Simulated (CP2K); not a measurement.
# C2H6Ge (SMILES C[CH2][GeH]): a chain of runs, part 2 of 2

CP2K 2026.2. The steps go on from the part before.

## (6) A structure relaxation at GFN0-xTB (held atoms (3, 2), held value 4.0715 angstrom, restraint k 0.5 a.u.) (run 5)

gas.inp reads:

```
&GLOBAL
  PROJECT_NAME gas
  RUN_TYPE GEO_OPT
  PRINT_LEVEL LOW
&END GLOBAL

&FORCE_EVAL
  METHOD Quickstep
  &DFT
    CHARGE 0
    MULTIPLICITY 1
    &QS
      METHOD XTB
      EPS_DEFAULT 1.0E-10
      &XTB
        GFN_TYPE 0
        CHECK_ATOMIC_CHARGES F
      &END XTB
    &END QS
    &POISSON
      PERIODIC NONE
      POISSON_SOLVER ANALYTIC
    &END POISSON
    &SCF
      SCF_GUESS ATOMIC
      EPS_SCF 1.0E-06
      MAX_SCF 150
      ADDED_MOS 8
      &DIAGONALIZATION
        ALGORITHM STANDARD
      &END DIAGONALIZATION
      &MIXING
        METHOD DIRECT_P_MIXING
        ALPHA 0.4
      &END MIXING
      &SMEAR ON
        METHOD FERMI_DIRAC
        ELECTRONIC_TEMPERATURE [K] 300
      &END SMEAR
    &END SCF
    &PRINT
      &MOMENTS
        PERIODIC F
        REFERENCE COM
        MAX_MOMENT 1
      &END MOMENTS
      &MULLIKEN OFF
      &END MULLIKEN
      &HIRSHFELD OFF
      &END HIRSHFELD
    &END PRINT
  &END DFT
  &SUBSYS
    &CELL
      ABC [angstrom] 16.2 14.9 17.2
      PERIODIC NONE
    &END CELL
    &COORD
      C     -1.852765     0.166181    -2.080344
      C     -0.946565    -1.013189    -1.735334
      Ge     1.617110    -0.244350     1.332820
      H     -2.536295    -0.082649    -2.892604
      H     -1.261045     1.028141    -2.389724
      H     -2.441555     0.456711    -1.211914
      H     -0.383435    -1.312899    -2.626304
      H     -1.563015    -1.873459    -1.452924
      H      0.394720     0.184580     2.317820
    &END COORD
    &TOPOLOGY
      &CENTER_COORDINATES
      &END CENTER_COORDINATES
    &END TOPOLOGY
    &COLVAR
      &DISTANCE
        ATOMS 3 2
      &END DISTANCE
    &END COLVAR
  &END SUBSYS
&END FORCE_EVAL

&MOTION
  &GEO_OPT
    OPTIMIZER BFGS
    MAX_ITER 100
    MAX_FORCE 0.001
    RMS_FORCE 6.7E-04
  &END GEO_OPT
  &CONSTRAINT
    &COLLECTIVE
      COLVAR 1
      INTERMOLECULAR T
      TARGET [angstrom] 4.0715
      &RESTRAINT
        K 0.5
      &END RESTRAINT
    &END COLLECTIVE
  &END CONSTRAINT
  &PRINT
    &TRAJECTORY
      &EACH
        GEO_OPT 1
      &END EACH
    &END TRAJECTORY
    &FORCES ON
      &EACH
        GEO_OPT 1
      &END EACH
    &END FORCES
    &RESTART OFF
    &END RESTART
    &RESTART_HISTORY OFF
    &END RESTART_HISTORY
  &END PRINT
&END MOTION
```

The run is started by

```sh
$ OMP_NUM_THREADS=1 cp2k.psmp -i gas.inp > gas.out 2>&1
```

The log of the run:

```text
CP2K| version string:                                       CP2K version 2026.2
[...]
 GLOBAL| Method name                                                        CP2K
[...]
 GLOBAL| Run type                                                        GEO_OPT
[...]
                             - Atoms:                                          9
[...]
                             - Spherical basis functions:                     29
[...]
 Number of electrons:                                                         18
[...]
 ENERGY| Total FORCE_EVAL ( QS ) energy [hartree]             -9.475005278506467
[...]
 OPT| Step number                                                              0
[...]
 OPT| Total energy [hartree]                                       -9.4750052785
[...]
 OPT| Step number                                                              5
[...]
 OPT| Total energy [hartree]                                       -9.4772428949
[...]
 OPT| Step number                                                              6
[...]
 OPT| Total energy [hartree]                                       -9.4772464481
[...]
 ***                    GEOMETRY OPTIMIZATION COMPLETED                      ***
[...]
  Fermi energy:                                                -0.35951019709884
[...]
 TB_DIPOLE| Moment [Debye]         12.91385735       3.29920383      13.95711959
 TB_DIPOLE| Derivative [a.u.]       0.00000000       0.00000000       0.00000000
 ENERGY| Total FORCE_EVAL ( QS ) energy [hartree]             -9.477246448087183
[...]
```

Wall time 0.46 s (1 thread of Arm Neoverse N1, shared host); peak memory 0.14 GiB.

Step by step:

```csv
step,energy from the first frame kept (eV)
1,0.0000
2,-0.2691
3,-0.2947
4,-0.3846
5,-0.3864
6,-0.3865
7,-0.3865
```

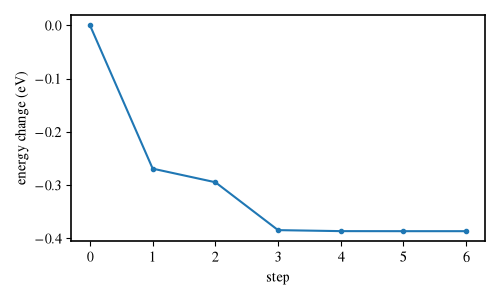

Energy along the run.

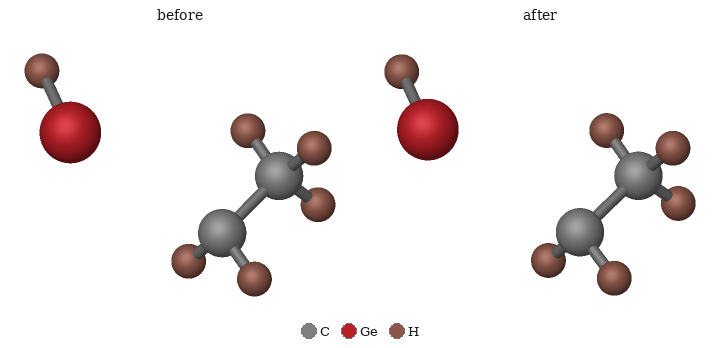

Before and after, at one scale.

After the run. Bond lengths: C1–C2 1.547 Å, C1–H4 1.098 Å, C1–H5 1.093 Å, C1–H6 1.093 Å, C2–H7 1.101 Å, C2–H8 1.101 Å, Ge3–H9 1.550 Å. Angles: C1–C2–H7 106.7°, C1–C2–H8 106.7°, C2–C1–H4 114.1°, C2–C1–H5 109.2°, C2–C1–H6 109.2°, H7–C2–H8 105.7°, H4–C1–H5 108.0°, H4–C1–H6 108.0°, H5–C1–H6 108.1°.

## (7) A structure relaxation at GFN0-xTB (held atoms (3, 2), held value 5.0894 angstrom, restraint k 0.5 a.u.) (run 6)

qs.inp reads:

```
&FORCE_EVAL
  METHOD QS
  &DFT
    ! Quickstep
    &QS
      METHOD XTB
      EPS_DEFAULT 1.0E-10
      &XTB
        GFN_TYPE 0
        CHECK_ATOMIC_CHARGES F
      &END XTB
    &END QS
    &POISSON
      PERIODIC NONE
      POISSON_SOLVER ANALYTIC
    &END POISSON
    ! self-consistent field
    &SCF
      SCF_GUESS ATOMIC
      EPS_SCF 1.0E-06
      MAX_SCF 150
      ADDED_MOS 8
      &DIAGONALIZATION
        ALGORITHM STANDARD
      &END DIAGONALIZATION
      &MIXING
        METHOD DIRECT_P_MIXING
        ALPHA 0.4
      &END MIXING
      &SMEAR ON
        METHOD FERMI_DIRAC
        ELECTRONIC_TEMPERATURE [K] 300
      &END SMEAR
    &END SCF
    &PRINT
      &MOMENTS
        PERIODIC F
        REFERENCE COM
        MAX_MOMENT 1
      &END MOMENTS
      &MULLIKEN OFF
      &END MULLIKEN
      &HIRSHFELD OFF
      &END HIRSHFELD
    &END PRINT
  &END DFT
  ! structure
  &SUBSYS
    ! box in angstrom
    &CELL
      ABC 16.8 14.9 18
      PERIODIC NONE
    &END CELL
    &COORD
      C     -2.493700    -0.026033    -2.847401
      C     -1.587500    -1.205403    -2.502391
      Ge     1.617110    -0.244350     1.332820
      H     -3.177230    -0.274863    -3.659661
      H     -1.901980     0.835927    -3.156781
      H     -3.082490     0.264497    -1.978971
      H     -1.024370    -1.505113    -3.393361
      H     -2.203950    -2.065673    -2.219981
      H      0.394720     0.184580     2.317820
    &END COORD
    &TOPOLOGY
      &CENTER_COORDINATES
      &END CENTER_COORDINATES
    &END TOPOLOGY
    &COLVAR
      &DISTANCE
        ATOMS 3 2
      &END DISTANCE
    &END COLVAR
  &END SUBSYS
&END FORCE_EVAL
! ionic moves
&MOTION
  &GEO_OPT
    OPTIMIZER BFGS
    MAX_ITER 100
    MAX_FORCE 0.001
    RMS_FORCE 6.7E-04
  &END GEO_OPT
  &CONSTRAINT
    &COLLECTIVE
      COLVAR 1
      INTERMOLECULAR T
      TARGET [angstrom] 5.0894
      &RESTRAINT
        K 0.5
      &END RESTRAINT
    &END COLLECTIVE
  &END CONSTRAINT
  ! extra output
  &PRINT
    &TRAJECTORY
      &EACH
        GEO_OPT 1
      &END EACH
    &END TRAJECTORY
    &FORCES ON
      &EACH
        GEO_OPT 1
      &END EACH
    &END FORCES
    &RESTART OFF
    &END RESTART
    &RESTART_HISTORY OFF
    &END RESTART_HISTORY
  &END PRINT
&END MOTION
&GLOBAL
  PROJECT_NAME qs
  RUN_TYPE GEO_OPT
  PRINT_LEVEL LOW
&END GLOBAL
```

The run is started by

```sh
$ OMP_NUM_THREADS=1 cp2k.psmp -i qs.inp -o qs.out
```

The log of the run:

```text
CP2K| version string:                                       CP2K version 2026.2
[...]
 GLOBAL| Method name                                                        CP2K
[...]
 GLOBAL| Run type                                                        GEO_OPT
[...]
                             - Atoms:                                          9
[...]
                             - Spherical basis functions:                     29
[...]
 Number of electrons:                                                         18
[...]
 ENERGY| Total FORCE_EVAL ( QS ) energy [hartree]             -9.471319257853956
[...]
 OPT| Step number                                                              0
[...]
 OPT| Total energy [hartree]                                       -9.4713192579
[...]
 OPT| Step number                                                              6
[...]
 OPT| Total energy [hartree]                                       -9.4736720532
[...]
 OPT| Step number                                                              7
[...]
 OPT| Total energy [hartree]                                       -9.4736732866
[...]
 ***                    GEOMETRY OPTIMIZATION COMPLETED                      ***
[...]
  Fermi energy:                                                -0.35945593345035
[...]
 TB_DIPOLE| Moment [Debye]         16.35871751       4.31668714      18.08782089
 TB_DIPOLE| Derivative [a.u.]       0.00000000       0.00000000       0.00000000
 ENERGY| Total FORCE_EVAL ( QS ) energy [hartree]             -9.473673286581057
[...]
```

It took 0.48 s on 1 thread of Arm Neoverse N1, shared host; peak memory 0.14 GiB.

Step by step:

```csv
step,energy from the first frame kept (eV)
1,0.0000
2,0.2735
3,-0.1351
4,-0.1860
5,-0.1973
6,-0.1976
7,-0.1977
8,-0.1977
```

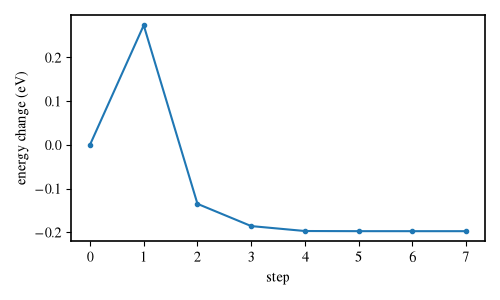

Energy along the run.

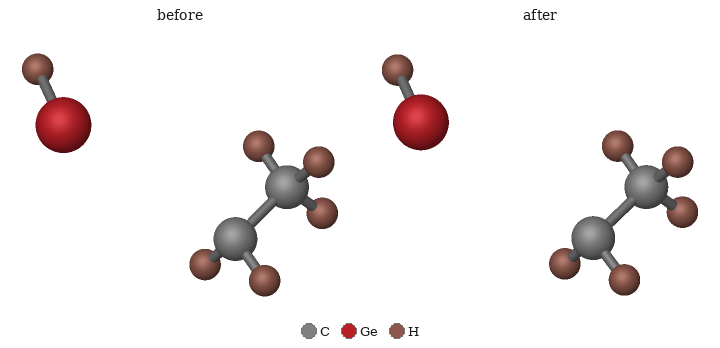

Before and after, at one scale.

After the run. Bond lengths: C1–C2 1.548 Å, C1–H4 1.098 Å, C1–H5 1.093 Å, C1–H6 1.093 Å, C2–H7 1.102 Å, C2–H8 1.102 Å, Ge3–H9 1.549 Å. Angles: C1–C2–H7 106.5°, C1–C2–H8 106.5°, C2–C1–H4 114.1°, C2–C1–H5 109.2°, C2–C1–H6 109.2°, H7–C2–H8 105.5°, H4–C1–H5 108.1°, H4–C1–H6 108.0°, H5–C1–H6 108.1°.

## (8) What came out

The summary covers parts 1 to 2.

| quantity | value |
| --- | --- |
| run 1, GFN0-xTB: total energy at the end | -9.56621 Eh |
| run 1, GFN0-xTB: dipole moment (from atomic charges alone) | 1.45 D |
| run 1, GFN0-xTB: dispersion energy | -5.33 kJ/mol |
| run 2, GFN0-xTB: total energy at the end | -9.53758 Eh |
| run 2, GFN0-xTB: dipole moment (from atomic charges alone) | 3.96 D |
| run 2, GFN0-xTB: dispersion energy | -5.39 kJ/mol |
| run 3, GFN0-xTB: total energy at the end | -9.50234 Eh |
| run 3, GFN0-xTB: dipole moment (from atomic charges alone) | 9.43 D |
| run 3, GFN0-xTB: dispersion energy | -5.25 kJ/mol |
| run 4, GFN0-xTB: total energy at the end | -9.48435 Eh |
| run 4, GFN0-xTB: dipole moment (from atomic charges alone) | 15.53 D |
| run 4, GFN0-xTB: dispersion energy | -5.24 kJ/mol |
| run 5, GFN0-xTB: total energy at the end | -9.47725 Eh |
| run 5, GFN0-xTB: dipole moment (from atomic charges alone) | 19.30 D |
| run 5, GFN0-xTB: dispersion energy | -4.32 kJ/mol |
| run 6, GFN0-xTB: total energy at the end | -9.47367 Eh |
| run 6, GFN0-xTB: dipole moment (from atomic charges alone) | 24.77 D |
| run 6, GFN0-xTB: dispersion energy | -3.56 kJ/mol |

**Reading.** One bond (run 6, GFN0-xTB) is far stretched, which a spin-restricted single reference describes badly. One bond (run 5, GFN0-xTB) is far stretched, which a spin-restricted single reference describes badly. One bond (run 4, GFN0-xTB) is far stretched, which a spin-restricted single reference describes badly. One bond (run 3, GFN0-xTB) is far stretched, which a spin-restricted single reference describes badly. The dipole (run 1, GFN0-xTB) comes from point charges on the atoms alone, without atomic dipoles, so it is partial. The dipole (run 2, GFN0-xTB) comes from point charges on the atoms alone, without atomic dipoles, so it is partial.
